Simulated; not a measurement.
System: CoC₂S₂N₂, space group C2/m, 7 atoms in the cell.

Space group C2/m (No. 12). a = 10.658 Å, b = 3.671 Å, c = 6.251 Å, α = 90.00°, β = 107.51°, γ = 90.00°
```tsv
atom	site	symmetry	x	y	z
Co	2a	2/m	0.0000	0.0000	0.0000
N	4i	m	0.3675	0.5000	0.1699
C	4i	m	0.2633	0.5000	0.2086
S	4i	m	0.1222	0.5000	0.2543
```

Level of theory: DFT with r2SCAN, PAW plane waves, Ueff = 6.21 eV on Co d, spin-polarised, 5×4×3 k mesh, 500 eV cutoff, Fermi-Dirac smearing of 0.025 eV.

Predict the main features of the density of states.

There is a gap; over the k points computed it is 2.57 eV. By projected weight, the top eV of the valence band is S 3p (60 %), N 2p (25 %) and Co 3d (15 %); the bottom eV of the conduction band is Co 3d (70 %) and C 2p (20 %). The gap is of charge-transfer type, from anion p to metal d states. The two spin channels differ: the cell has a net moment of 3.0 μB, with spin up in the majority.

Gaps of Fe, Co and Ni magnets come out somewhat low on these PAW datasets. This magnetic state lies 183 meV an atom above the lowest one found. The structure was built from a prototype or by substitution, so it need not be a known phase.

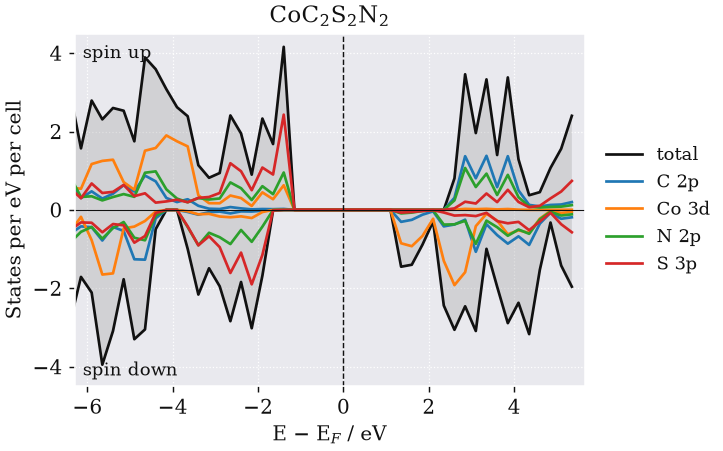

Density of states. Energies are counted from the Fermi level. The partial curves are projected on Löwdin-orthogonalised atomic shells. Spin-down states are drawn negative.

Time and hardware: the run behind this (7 atoms in its input) took 4.9 min of wall time on one thread (processor not recorded). The program was a development build.
